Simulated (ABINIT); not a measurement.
# ZnSe (Stilleite): a self-consistent loop beyond G0W0, cycle by cycle, part 3 of 3

How far does self-consistency move the gap of ZnSe (Stilleite)?

ABINIT 10.8.3; PBE and many-body steps on it, plane waves. Known limits of the many-body steps: not at the basis limit; no spin-orbit coupling; coarse k mesh.

So far. Step 11 (QSGW, cycle 3): Against the cycle before, the gap moves by +0.076 eV.

**14. QSGW, cycle 4**

This step: QSGW on PBE, plane waves, norm-conserving pseudopotentials.

File run.abi:

```
acell 3*1.0 Angstrom
rprim 
  -0.000000000000 2.833800000000 2.833800000000
  2.833800000000 -0.000000000000 2.833800000000
  2.833800000000 2.833800000000 0.000000000000
ntypat 2
znucl 30 34
natom 2
typat 1 2
xred 
  0.000000000000 0.000000000000 0.000000000000
  0.250000000000 0.250000000000 0.250000000000
pp_dirpath "pseudos"
pseudos "Zn.upf, Se.upf"
ecut 48
ngkpt 4 4 4
nshiftk 1
shiftk 0 0 0
kptopt 1
chksymbreak 0
istwfk *1
occopt 1
irdwfk 1
optdriver 4
nband 95
gwcalctyp 28
ecutsigx 48
symsigma 0
nkptgw 8
kptgw 
  0.0000000000 0.0000000000 0.0000000000
  0.2500000000 0.0000000000 0.0000000000
  0.5000000000 0.0000000000 0.0000000000
  0.2500000000 0.2500000000 0.0000000000
  0.5000000000 0.2500000000 0.0000000000
  -0.2500000000 0.2500000000 0.0000000000
  0.5000000000 0.5000000000 0.0000000000
  -0.2500000000 0.5000000000 0.2500000000
bdgw 
  15 32
  15 32
  15 32
  15 32
  15 32
  15 32
  15 32
  15 32
ecuteps 5
irdscr 1
ppmodel 1
irdqps 1
rhoqpmix 0.3
indata_prefix "in"
outdata_prefix "out"
tmpdata_prefix "tmp"
```

Launch:

```
OMP_NUM_THREADS=1 mpirun -n 4 abinit run.abi > log
```

Numbers of over 12 decimals in the logs are rounded to 6 here.

Output:

```text
.Version 10.8.3 of ABINIT. v10.8.2 released Aug 2026.

 Symmetries : space group F-4 3 m (#216); Bravais cF (face-center cubic)
[... echo of the input left out ...]
== DATASET  1 ==================================================================
-   mpi_nproc: 4, omp_nthreads: 1 (-1 if OMP is not activated)

--- !DatasetInfo
iteration_state: {dtset: 1, }
dimensions: {natom: 2, nkpt: 8, mband: 95, nsppol: 1, nspinor: 1, nspden: 1, mpw: 4910, }
cutoff_energies: {ecut:  48.0, pawecutdg:  -1.0, }
[...]
.  kptgw no:  3; Maximum DeltaE = (   0.011  -0.000) for band index:  5
[...]
.  kptgw no:  7; Maximum DeltaE = (   0.011  -0.000) for band index:  5
.  kptgw no:  8; Maximum DeltaE = (  -0.057  -0.001) for band index: 17

== END DATASET(S) ==============================================================
================================================================================

 -outvars: echo values of variables after computation  --------
           etotal      0.0000000000E+00
            nband          95
             nkpt           8
          spgroup         216
 [... the other variables as echoed above ...]

 Calculation completed.
```

Wall time 4.3 min (4 MPI ranks of Arm Neoverse V1, shared host); peak memory 1.9 GiB.

This step gave:

| Property | Result |
| --- | --- |
| quasiparticle gap on the mesh | 2.398 eV |
| gap of the density functional on the mesh | 1.288 eV |
| k of the valence top | 0, 0, 0 |
| k of the conduction bottom | 0, 0, 0 |
| least direct quasiparticle gap on the computed points | 2.398 eV |

Against the cycle before, the gap moves by +0.041 eV.

**15. Screening, 4×4×4 mesh, 95 bands, screening to 136.1 eV**

This step: RPA screening on PBE, plane waves, norm-conserving pseudopotentials.

File run.abi:

```
acell 3*1.0 Angstrom
rprim 
  -0.000000000000 2.833800000000 2.833800000000
  2.833800000000 -0.000000000000 2.833800000000
  2.833800000000 2.833800000000 0.000000000000
ntypat 2
znucl 30 34
natom 2
typat 1 2
xred 
  0.000000000000 0.000000000000 0.000000000000
  0.250000000000 0.250000000000 0.250000000000
pp_dirpath "pseudos"
pseudos "Zn.upf, Se.upf"
ecut 48
ngkpt 4 4 4
nshiftk 1
shiftk 0 0 0
kptopt 1
chksymbreak 0
istwfk *1
occopt 1
irdwfk 1
optdriver 3
nband 95
ecuteps 5
inclvkb 2
awtr 1
symchi 1
gwcalctyp 28
mbpt_sciss 1.309 eV
nqptdm 1
qptdm 
  0 0 0
indata_prefix "in"
outdata_prefix "out"
tmpdata_prefix "tmp"
```

Output:

```text
.Version 10.8.3 of ABINIT. v10.8.2 released Aug 2026.

 Symmetries : space group F-4 3 m (#216); Bravais cF (face-center cubic)
[... echo of the input left out ...]
== DATASET  1 ==================================================================
-   mpi_nproc: 4, omp_nthreads: 1 (-1 if OMP is not activated)

--- !DatasetInfo
iteration_state: {dtset: 1, }
dimensions: {natom: 2, nkpt: 8, mband: 95, nsppol: 1, nspinor: 1, nspden: 1, mpw: 4910, }
cutoff_energies: {ecut:  48.0, pawecutdg:  -1.0, }
[...]
[... chi0 elements left out ...]
 For q-point:  0.000010 0.000020 0.000030
  dielectric constant =   9.3139
  dielectric constant without local fields =   9.9774

  Average fulfillment of the sum rule on Im[epsilon] for q-point    1 :     32.32  [%]
[... wings left out ...]
== END DATASET(S) ==============================================================
================================================================================

 -outvars: echo values of variables after computation  --------
           etotal      0.0000000000E+00
            nband          95
             nkpt           8
          spgroup         216
 [... the other variables as echoed above ...]

 Calculation completed.
```

It took 9.3 s on 4 MPI ranks; peak memory 1.1 GiB; 37 s of CPU time.

Numbers from this step:

```yaml
eps_infinity_with_local_fields_on_this_mesh_along_the_program_s_q_direction: 9.314
the_same_without_local_fields: 9.977
plasma_frequency: 36.51 eV
plane_waves_in_the_screening_matrix: 169
```

This screening uses the functional's bands under a rigid shift, the mean opening of the cycle before.

**16. Screening, 4×4×4 mesh, 95 bands, screening to 136.1 eV**

This step: RPA screening on PBE from quasiparticle energies and orbitals, plane waves, norm-conserving pseudopotentials.

run.abi, as its differences from that of step 15:

```diff
@@ -29,7 +29,13 @@
 symchi 1
+irdqps 1
 gwcalctyp 28
-mbpt_sciss 1.309 eV
-nqptdm 1
+nqptdm 7
 qptdm 
-  0 0 0
+  0.2500000000 0.0000000000 0.0000000000
+  0.5000000000 0.0000000000 0.0000000000
+  0.2500000000 0.2500000000 0.0000000000
+  0.5000000000 0.2500000000 0.0000000000
+  -0.2500000000 0.2500000000 0.0000000000
+  0.5000000000 0.5000000000 0.0000000000
+  -0.2500000000 0.5000000000 0.2500000000
 indata_prefix "in"
```

File mrgscr.stdin:

```
2
merged
q0_SCR
out_SCR
1
```

Launch:

```
OMP_NUM_THREADS=1 mpirun -n 4 abinit run.abi > log; mrgscr < mrgscr.stdin
```

Output:

```text
.Version 10.8.3 of ABINIT. v10.8.2 released Aug 2026.

 Symmetries : space group F-4 3 m (#216); Bravais cF (face-center cubic)
[... echo of the input left out ...]
== DATASET  1 ==================================================================
-   mpi_nproc: 4, omp_nthreads: 1 (-1 if OMP is not activated)

--- !DatasetInfo
iteration_state: {dtset: 1, }
dimensions: {natom: 2, nkpt: 8, mband: 95, nsppol: 1, nspinor: 1, nspden: 1, mpw: 4910, }
cutoff_energies: {ecut:  48.0, pawecutdg:  -1.0, }
[...]
q-point number  1        q = ( 0.250000, 0.000000, 0.000000) [r.l.u.]
--------------------------------------------------------------------------------
[... chi0 elements left out ...]
  Average fulfillment of the sum rule on Im[epsilon] for q-point    2 :     40.71  [%]

--------------------------------------------------------------------------------
  q-point number  2        q = ( 0.500000, 0.000000, 0.000000) [r.l.u.]
--------------------------------------------------------------------------------
[... chi0 elements left out ...]
  Average fulfillment of the sum rule on Im[epsilon] for q-point    3 :     37.07  [%]

 [... 5 further q-points ...]
```

The job ended after 33 s (4 MPI ranks; peak memory 1.1 GiB; 2.2 min of CPU time).

This step gave:

| Item | Value |
| --- | --- |
| plasma frequency | 36.51 eV |
| plane waves in the screening matrix | 169 |

This screening reads the quasiparticle levels of the cycle before.

**17. QSGW, cycle 5**

This step: QSGW on PBE, plane waves, norm-conserving pseudopotentials.

run.abi, as its differences from that of step 16:

```diff
@@ -23,12 +23,10 @@
 irdwfk 1
-optdriver 3
+optdriver 4
 nband 95
-ecuteps 5
-inclvkb 2
-awtr 1
-symchi 1
-irdqps 1
 gwcalctyp 28
-nqptdm 7
-qptdm 
+ecutsigx 48
+symsigma 0
+nkptgw 8
+kptgw 
+  0.0000000000 0.0000000000 0.0000000000
   0.2500000000 0.0000000000 0.0000000000
@@ -40,2 +38,16 @@
   -0.2500000000 0.5000000000 0.2500000000
+bdgw 
+  15 32
+  15 32
+  15 32
+  15 32
+  15 32
+  15 32
+  15 32
+  15 32
+ecuteps 5
+irdscr 1
+ppmodel 1
+irdqps 1
+rhoqpmix 0.3
 indata_prefix "in"
```

Launch:

```
OMP_NUM_THREADS=1 mpirun -n 4 abinit run.abi > log
```

Output:

```text
.Version 10.8.3 of ABINIT. v10.8.2 released Aug 2026.

 Symmetries : space group F-4 3 m (#216); Bravais cF (face-center cubic)
[... echo of the input left out ...]
== DATASET  1 ==================================================================
-   mpi_nproc: 4, omp_nthreads: 1 (-1 if OMP is not activated)

--- !DatasetInfo
iteration_state: {dtset: 1, }
dimensions: {natom: 2, nkpt: 8, mband: 95, nsppol: 1, nspinor: 1, nspden: 1, mpw: 4910, }
cutoff_energies: {ecut:  48.0, pawecutdg:  -1.0, }
[...]
.  kptgw no:  3; Maximum DeltaE = (  -0.007   0.000) for band index:  2
[...]
.  kptgw no:  7; Maximum DeltaE = (  -0.024  -0.000) for band index:  1
.  kptgw no:  8; Maximum DeltaE = (  -0.020   0.001) for band index:  1

== END DATASET(S) ==============================================================
================================================================================

 -outvars: echo values of variables after computation  --------
           etotal      0.0000000000E+00
            nband          95
             nkpt           8
          spgroup         216
 [... the other variables as echoed above ...]

 Calculation completed.
```

Wall time 4.4 min (4 MPI ranks); peak memory 1.9 GiB.

This step gave:

| Property | Result |
| --- | --- |
| quasiparticle gap on the mesh | 2.414 eV |
| gap of the density functional on the mesh | 1.288 eV |
| k of the valence top | 0, 0, 0 |
| k of the conduction bottom | 0, 0, 0 |
| least direct quasiparticle gap on the computed points | 2.414 eV |

Against the cycle before, the gap moves by +0.016 eV.

**18. Screening, 4×4×4 mesh, 95 bands, screening to 136.1 eV**

This step: RPA screening on PBE, plane waves, norm-conserving pseudopotentials.

File run.abi:

```
acell 3*1.0 Angstrom
rprim 
  -0.000000000000 2.833800000000 2.833800000000
  2.833800000000 -0.000000000000 2.833800000000
  2.833800000000 2.833800000000 0.000000000000
ntypat 2
znucl 30 34
natom 2
typat 1 2
xred 
  0.000000000000 0.000000000000 0.000000000000
  0.250000000000 0.250000000000 0.250000000000
pp_dirpath "pseudos"
pseudos "Zn.upf, Se.upf"
ecut 48
ngkpt 4 4 4
nshiftk 1
shiftk 0 0 0
kptopt 1
chksymbreak 0
istwfk *1
occopt 1
irdwfk 1
optdriver 3
nband 95
ecuteps 5
inclvkb 2
awtr 1
symchi 1
gwcalctyp 28
mbpt_sciss 1.324 eV
nqptdm 1
qptdm 
  0 0 0
indata_prefix "in"
outdata_prefix "out"
tmpdata_prefix "tmp"
```

Output:

```text
.Version 10.8.3 of ABINIT. v10.8.2 released Aug 2026.

 Symmetries : space group F-4 3 m (#216); Bravais cF (face-center cubic)
[... echo of the input left out ...]
== DATASET  1 ==================================================================
-   mpi_nproc: 4, omp_nthreads: 1 (-1 if OMP is not activated)

--- !DatasetInfo
iteration_state: {dtset: 1, }
dimensions: {natom: 2, nkpt: 8, mband: 95, nsppol: 1, nspinor: 1, nspden: 1, mpw: 4910, }
cutoff_energies: {ecut:  48.0, pawecutdg:  -1.0, }
[...]
[... chi0 elements left out ...]
 For q-point:  0.000010 0.000020 0.000030
  dielectric constant =   9.2854
  dielectric constant without local fields =   9.9467

  Average fulfillment of the sum rule on Im[epsilon] for q-point    1 :     32.33  [%]
[... wings left out ...]
== END DATASET(S) ==============================================================
================================================================================

 -outvars: echo values of variables after computation  --------
           etotal      0.0000000000E+00
            nband          95
             nkpt           8
          spgroup         216
 [... the other variables as echoed above ...]

 Calculation completed.
```

Wall time 9.4 s (4 MPI ranks); peak memory 1.1 GiB.

This step gave:

```yaml
eps_infinity_with_local_fields_on_this_mesh_along_the_program_s_q_direction: 9.285
the_same_without_local_fields: 9.947
plasma_frequency: 36.51 eV
plane_waves_in_the_screening_matrix: 169
```

This screening uses the functional's bands under a rigid shift, the mean opening of the cycle before.

**19. Screening, 4×4×4 mesh, 95 bands, screening to 136.1 eV**

This step: RPA screening on PBE from quasiparticle energies and orbitals, plane waves, norm-conserving pseudopotentials.

run.abi, as its differences from that of step 18:

```diff
@@ -29,7 +29,13 @@
 symchi 1
+irdqps 1
 gwcalctyp 28
-mbpt_sciss 1.324 eV
-nqptdm 1
+nqptdm 7
 qptdm 
-  0 0 0
+  0.2500000000 0.0000000000 0.0000000000
+  0.5000000000 0.0000000000 0.0000000000
+  0.2500000000 0.2500000000 0.0000000000
+  0.5000000000 0.2500000000 0.0000000000
+  -0.2500000000 0.2500000000 0.0000000000
+  0.5000000000 0.5000000000 0.0000000000
+  -0.2500000000 0.5000000000 0.2500000000
 indata_prefix "in"
```

mrgscr.stdin is that of step 16.

Launch:

```
OMP_NUM_THREADS=1 mpirun -n 4 abinit run.abi > log; mrgscr < mrgscr.stdin
```

Output:

```text
.Version 10.8.3 of ABINIT. v10.8.2 released Aug 2026.

 Symmetries : space group F-4 3 m (#216); Bravais cF (face-center cubic)
[... echo of the input left out ...]
== DATASET  1 ==================================================================
-   mpi_nproc: 4, omp_nthreads: 1 (-1 if OMP is not activated)

--- !DatasetInfo
iteration_state: {dtset: 1, }
dimensions: {natom: 2, nkpt: 8, mband: 95, nsppol: 1, nspinor: 1, nspden: 1, mpw: 4910, }
cutoff_energies: {ecut:  48.0, pawecutdg:  -1.0, }
[...]
q-point number  1        q = ( 0.250000, 0.000000, 0.000000) [r.l.u.]
--------------------------------------------------------------------------------
[... chi0 elements left out ...]
  Average fulfillment of the sum rule on Im[epsilon] for q-point    2 :     40.73  [%]

--------------------------------------------------------------------------------
  q-point number  2        q = ( 0.500000, 0.000000, 0.000000) [r.l.u.]
--------------------------------------------------------------------------------
[... chi0 elements left out ...]
  Average fulfillment of the sum rule on Im[epsilon] for q-point    3 :     37.08  [%]

 [... 5 further q-points ...]
```

Run time: 34 s. Hardware: 4 MPI ranks; peak memory 1.1 GiB; 2.3 min of CPU time.

Numbers from this step:

```yaml
plasma_frequency: 36.51 eV
plane_waves_in_the_screening_matrix: 169
```

This screening reads the quasiparticle levels of the cycle before.

**20. QSGW, cycle 6**

This step: QSGW on PBE, plane waves, norm-conserving pseudopotentials.

run.abi, as its differences from that of step 19:

```diff
@@ -23,12 +23,10 @@
 irdwfk 1
-optdriver 3
+optdriver 4
 nband 95
-ecuteps 5
-inclvkb 2
-awtr 1
-symchi 1
-irdqps 1
 gwcalctyp 28
-nqptdm 7
-qptdm 
+ecutsigx 48
+symsigma 0
+nkptgw 8
+kptgw 
+  0.0000000000 0.0000000000 0.0000000000
   0.2500000000 0.0000000000 0.0000000000
@@ -40,2 +38,16 @@
   -0.2500000000 0.5000000000 0.2500000000
+bdgw 
+  15 32
+  15 32
+  15 32
+  15 32
+  15 32
+  15 32
+  15 32
+  15 32
+ecuteps 5
+irdscr 1
+ppmodel 1
+irdqps 1
+rhoqpmix 0.3
 indata_prefix "in"
```

Launch:

```
OMP_NUM_THREADS=1 mpirun -n 4 abinit run.abi > log
```

Output:

```text
.Version 10.8.3 of ABINIT. v10.8.2 released Aug 2026.

 Symmetries : space group F-4 3 m (#216); Bravais cF (face-center cubic)
[... echo of the input left out ...]
== DATASET  1 ==================================================================
-   mpi_nproc: 4, omp_nthreads: 1 (-1 if OMP is not activated)

--- !DatasetInfo
iteration_state: {dtset: 1, }
dimensions: {natom: 2, nkpt: 8, mband: 95, nsppol: 1, nspinor: 1, nspden: 1, mpw: 4910, }
cutoff_energies: {ecut:  48.0, pawecutdg:  -1.0, }
[...]
.  kptgw no:  3; Maximum DeltaE = (  -0.010   0.000) for band index: 16
[...]
.  kptgw no:  7; Maximum DeltaE = (  -0.010   0.002) for band index: 17
.  kptgw no:  8; Maximum DeltaE = (  -0.011  -0.002) for band index: 17

== END DATASET(S) ==============================================================
================================================================================

 -outvars: echo values of variables after computation  --------
           etotal      0.0000000000E+00
            nband          95
             nkpt           8
          spgroup         216
 [... the other variables as echoed above ...]

 Calculation completed.
```

Run time: 4.5 min. Hardware: 4 MPI ranks; peak memory 1.9 GiB.

Numbers from this step:

```yaml
quasiparticle_gap_on_the_mesh: 2.42 eV
gap_of_the_density_functional_on_the_mesh: 1.288 eV
k_of_the_valence_top: 0, 0, 0
k_of_the_conduction_bottom: 0, 0, 0
least_direct_quasiparticle_gap_on_the_computed_points: 2.42 eV
```

Against the cycle before, the gap moves by +0.006 eV.

**21. The runs together**

Times are wall times on 4 MPI ranks of Arm Neoverse V1, shared host, good to a factor of about two. A run's time includes the screening step that it read.

| run | mesh | bands | screening cutoff (eV) | DFT gap (eV) | gap on the mesh (eV) | direct (eV) | ε∞ used | time |
| --- | --- | --- | --- | --- | --- | --- | --- | --- |
| G0W0 | 4×4×4 | 95 | 136.1 | 1.288 | 2.008 | 2.008 | 13.51 | 47 s |
| QSGW, cycle 1 | 4×4×4 | 95 | 136.1 | 1.288 | 2.166 | 2.166 | 13.51 | 5.3 min |
| QSGW, cycle 2 | 4×4×4 | 95 | 136.1 | 1.288 | 2.281 | 2.281 | 9.78 | 5.3 min |
| QSGW, cycle 3 | 4×4×4 | 95 | 136.1 | 1.288 | 2.357 | 2.357 | 9.52 | 5.2 min |
| QSGW, cycle 4 | 4×4×4 | 95 | 136.1 | 1.288 | 2.398 | 2.398 | 9.38 | 5.1 min |
| QSGW, cycle 5 | 4×4×4 | 95 | 136.1 | 1.288 | 2.414 | 2.414 | 9.31 | 5.1 min |
| QSGW, cycle 6 | 4×4×4 | 95 | 136.1 | 1.288 | 2.420 | 2.420 | 9.29 | 5.2 min |

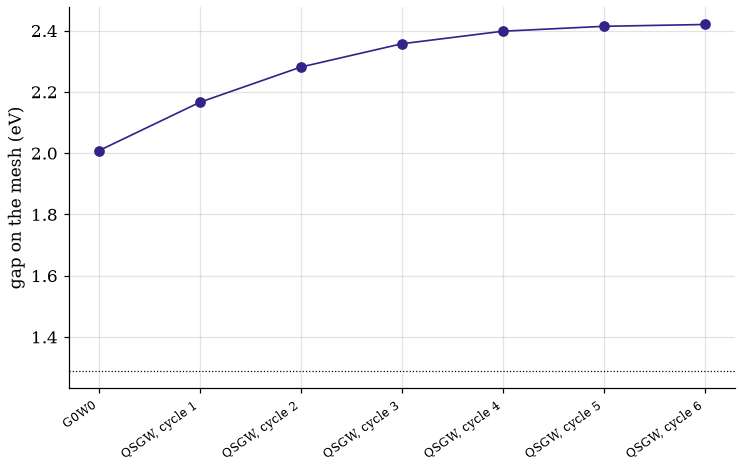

The gap through the cycles; the dotted line is the starting gap.

**22. Outcome**

| Quantity | Value |
| --- | --- |
| G0W0 | 2.008 eV |
| QSGW, cycle 1 | 2.166 eV |
| QSGW, cycle 2 | 2.281 eV |
| QSGW, cycle 3 | 2.357 eV |
| QSGW, cycle 4 | 2.398 eV |
| QSGW, cycle 5 | 2.414 eV |
| QSGW, cycle 6 | 2.420 eV |
| known limits | not at the basis limit; no spin-orbit coupling; coarse k mesh |

In words: Only the bands that the input lists are updated; the others, empty or deep, keep the functional's energies or take a rigid shift. QSGW ends at 2.42 eV, +0.41 eV from G0W0, after 6 cycles that took 30 min beside the first screening; the last moved the gap by 0.006 eV. Against experiment, by QSGW, cycle 6: the direct gap of 2.42 eV lies −0.27 eV from the measured 2.695 ± 0.003 eV (exciton, 300 K, 2023). An exciton line or allowed optical edge lies below the quasiparticle gap by the binding energy; a forbidden edge can push the onset above it. These are gaps on the mesh, at modest bands and cutoff. The calculation has static nuclei and no excitons; a measured gap holds zero-point and thermal motion, which mostly lowers it. Bands and cutoff are finite, so the gap is not at the basis limit. The miss can reach some tenths of an eV and take either sign; the mesh is an error of its own. The 4×4×4 mesh is coarse for this cell, which bears on the long-range parts of exchange and screening. In the updated screening the q = 0 part is built from Kohn-Sham bands under a rigid shift, the other q from the quasiparticle levels. The many-body steps are scalar-relativistic: spin-orbit coupling is not in them.

[Paths, hosts, dates, memory and timing lines, banners, echoed tables and standing remarks are left out of the program output.]

[Logs are printed without paths, hosts, clocks, repeated set-up lines and the standing remarks that a program may print on its own settings, such as how far it seeks lower states.]

[Runs of the session that timed out or met a known fault of the program may be left out.]

[Hosts, paths, dates, database ids (printed as entryN), source tags and the programs' standing remarks are cut or masked in the printed files.]

[G0W0 gaps are taken among the corrected bands and points alone; a level outside them can change the order at an edge.]

[Where the unnamed code stands beside ABINIT at settings called matched, ABINIT's density can come from a denser mesh and the files from another edition; pairs whose starting gaps differed by over 0.03 eV were left out, so agreement reads better than it is.]
